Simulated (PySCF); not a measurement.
Run report: C4H13BO, excited-state calculation

C4H13BO (B(OEt2)H3), computed with TDDFT wB97X-D/def2-SVPD, vertical, gas phase, core orbitals frozen in the response (PySCF 2.14.0).

The geometry comes from this level: PBE0-D3(BJ)/def2-SVP. It belongs to a series of runs on one base structure; here: donor: NH3 to OEt2.

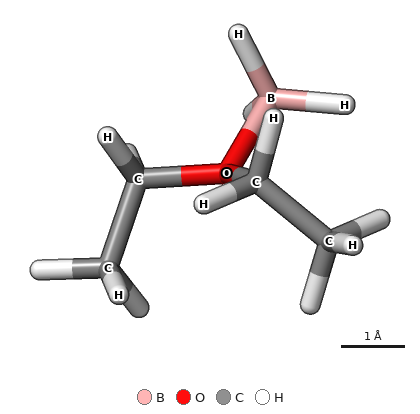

**Figure 1.** The structure as given in the input (stick view, seen at a tilt). Bond lengths as drawn: B–H 1.22 to 1.23 Å, B–O 1.63 Å, C–C 1.51 Å, C–H 1.10 Å and C–O 1.44 Å.

**The input**
```
{"job": {"kind": "uv", "xc": "wB97X-D", "basis": "def2-SVPD", "ip": false, "nstates": 10}, "charge": 0, "multiplicity": 1}
B      0.052465     0.077386    -2.040415
O      0.023505     0.126020    -0.411863
C      0.182686    -1.158144     0.221891
C     -1.161589    -1.796498     0.449152
C      0.782558     1.203312     0.156634
C      0.176746     1.682177     1.452009
H      0.713515    -0.997979     1.172027
H      0.826297    -1.762548    -0.435986
H     -1.778286    -1.188245     1.126871
H     -1.695591    -1.912244    -0.503689
H     -1.028162    -2.792417     0.897368
H      1.829096     0.872869     0.270315
H      0.759769     1.986144    -0.611190
H      0.180031     0.904504     2.230912
H      0.756753     2.535078     1.834569
H     -0.860290     2.012022     1.294601
H      1.237571    -0.082488    -2.318118
H     -0.404473     1.158728    -2.374690
H     -0.655353    -0.874239    -2.325820
```

The first line tells a small driver script what to run in PySCF; the rest is the geometry in Å.

Run as:
```bash
OMP_NUM_THREADS=1 python <driver script> task.json out
```

**What the program printed**
```
coarse grid: 14576 points
cycle   1  E = -259.9441954030  dE =  4.730e-01  |g| = 4.171e-01  |ddm| = 5.950e+00
cycle   2  E = -259.9629728000  dE = -1.878e-02  |g| = 3.741e-01  |ddm| = 1.320e+00
cycle   3  E = -259.9879929930  dE = -2.502e-02  |g| = 6.991e-02  |ddm| = 5.623e-01
cycle   4  E = -259.9888359490  dE = -8.430e-04  |g| = 2.659e-02  |ddm| = 1.135e-01
cycle   5  E = -259.9889965520  dE = -1.606e-04  |g| = 3.102e-03  |ddm| = 5.283e-02
cycle   6  E = -259.9889996134  dE = -3.061e-06  |g| = 8.217e-04  |ddm| = 1.105e-02
final grid: 137088 points
cycle   7  E = -260.0359553379  dE = -1.396e-04  |g| = 5.275e-03  |ddm| = 2.298e-01
cycle   8  E = -260.0359585879  dE = -3.250e-06  |g| = 4.615e-03  |ddm| = 2.891e-02
cycle   9  E = -260.0359627510  dE = -4.163e-06  |g| = 8.955e-04  |ddm| = 6.955e-03
cycle  10  E = -260.0359628942  dE = -1.432e-07  |g| = 3.860e-04  |ddm| = 2.576e-03
cycle  11  E = -260.0359629291  dE = -3.495e-08  |g| = 5.182e-05  |ddm| = 1.037e-03
cycle  12  E = -260.0359629302  dE = -1.010e-09  |g| = 1.622e-05  |ddm| = 2.355e-04
cycle  13  E = -260.0359629303  dE = -1.138e-10  |g| = 4.427e-06  |ddm| = 7.827e-05
```

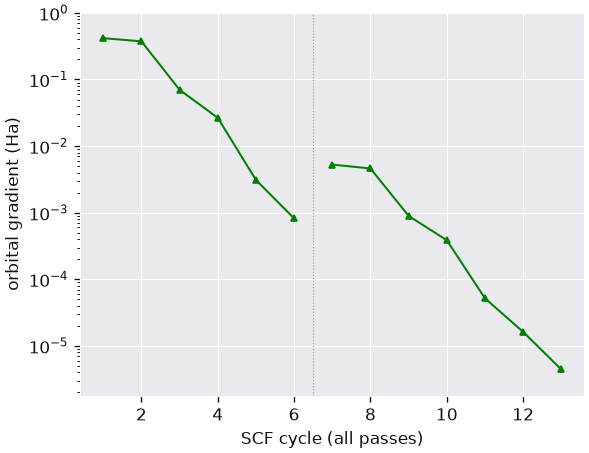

**Figure 2.** Convergence of the self-consistent field: orbital gradient against the SCF cycle. The dotted line marks the change from a coarse to the final integration grid. The first 6 cycles use a coarse grid, the final grid takes over at cycle 7, and the field converges after 13 cycles in all.

```
converged SCF energy = -260.0359629303

Static polarisability (au): isotropic 74.017, principal 67.500 75.152 79.399

Singlet excitations
state   eV       nm        f      main configurations
  1   7.8136    158.7   0.08293   H->L 0.51, H->L+2 0.21, H->L+4 0.14
  2   8.1051    153.0   0.02027   H->L+4 0.41, H->L+2 0.29, H->L+1 0.09
  3   8.1881    151.4   0.07166   H-1->L 0.50, H-1->L+2 0.27, H-1->L+4 0.09
  4   8.4281    147.1   0.01118   H-1->L+4 0.49, H-1->L+2 0.20, H-1->L+1 0.09
  5   8.6233    143.8   0.02480   H->L+2 0.35, H->L 0.34, H->L+4 0.10
  6   8.7602    141.5   0.02130   H->L+1 0.55, H->L+3 0.12
  7   8.8723    139.7   0.03075   H->L+3 0.55, H->L+1 0.13, H->L+7 0.10
  8   9.1164    136.0   0.00521   H-1->L+1 0.29, H->L+5 0.27, H->L+6 0.10
  9   9.1420    135.6   0.01819   H-1->L 0.41, H-1->L+2 0.32, H-1->L+4 0.09
 10   9.2301    134.3   0.00478   H-1->L+1 0.23, H-1->L+3 0.20, H->L+6 0.11

Triplet excitations (Tamm-Dancoff, eV): 7.6327 7.8502 8.0061 8.1475
```

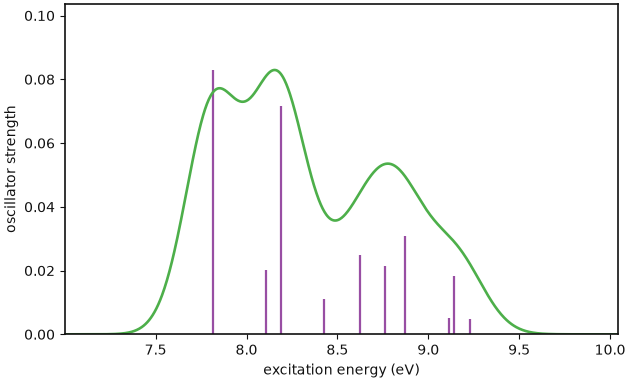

**Figure 3.** Computed excitations as sticks (degenerate states added up, dark ones marked on the axis), with a Gaussian envelope of 0.35 eV full width at half maximum, scaled to the tallest. Of the 10 states the lowest lies at 7.81 eV (f = 0.083); the strongest line is at 7.81 eV, or 159 nm (f = 0.083).

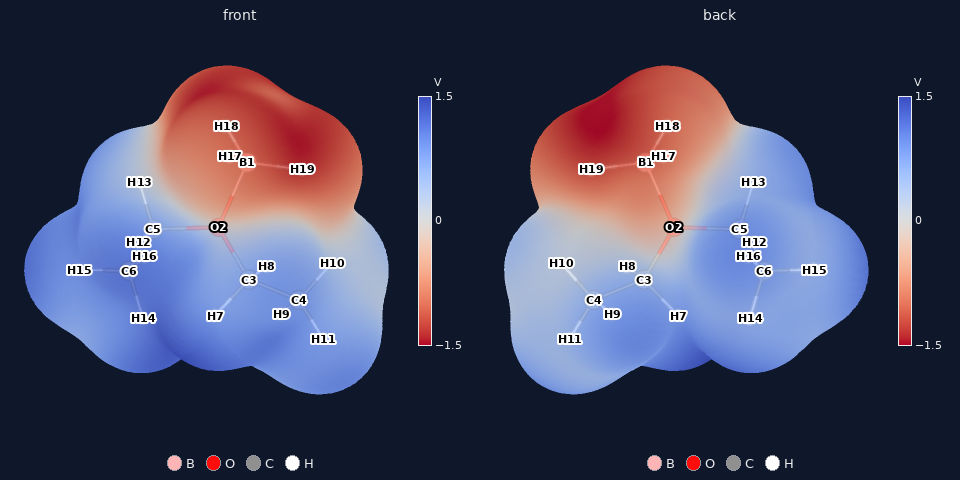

**Figure 4.** The electrostatic potential painted on the density surface at 0.002 e/bohr³, seen at a tilt and from behind; red is negative and blue positive. A positive charge is drawn to the negative regions and a negative charge to the positive ones.

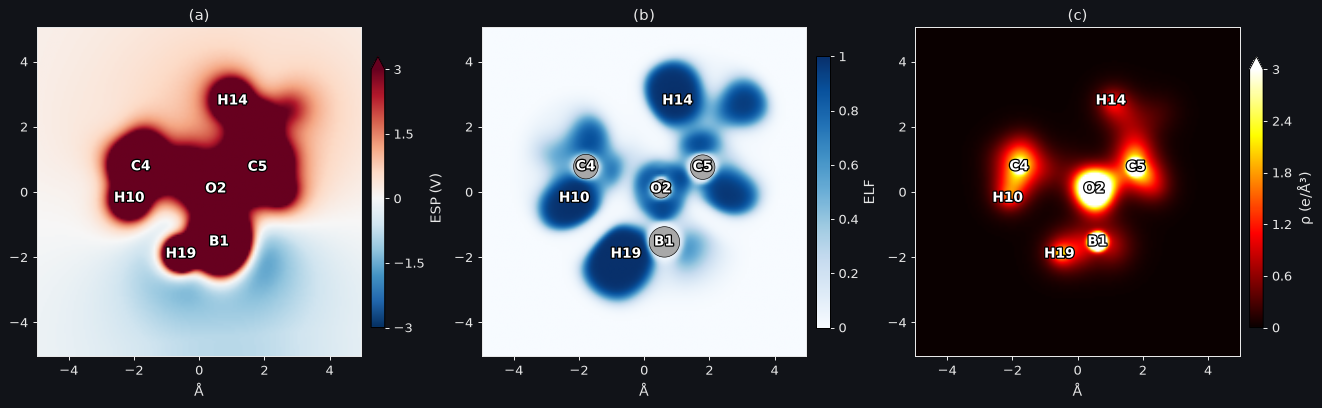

**Figure 5.** (a) molecular electrostatic potential; (b) ELF; (c) total electron density on the plane of atoms B1, O2 and C5. Grey discs, where drawn, cover atomic cores. The section cuts through B, O, C and H sites. C–O (1.44 Å): ρ at the midpoint is about 1.9 e/Å³, with its minimum of 1.6 e/Å³ about 0.5 Å from C; the ELF peaks at about 0.90 between the atoms (a polar covalent bond). B–O (1.63 Å): ρ is about 1 e/Å³ halfway; the ELF peaks at about 0.90 between the atoms (a shared but strongly polarised pair).

**Summary**

| quantity | value |
| --- | --- |
| outcome | converged |
| total energy | −260.035963 hartree |
| HOMO | −9.52 eV |
| LUMO | 2.04 eV |
| dipole moment | 5.00 D |
| mean polarisability | 74.02 a.u. |
| lowest singlet excitation | 7.81 eV |
| hardware | 1 CPU thread, shared host |
| wall time | 1.8 min |
| peak memory | 0.98 GiB |

Hardware: one thread of AMD EPYC. The machine was shared with other jobs.
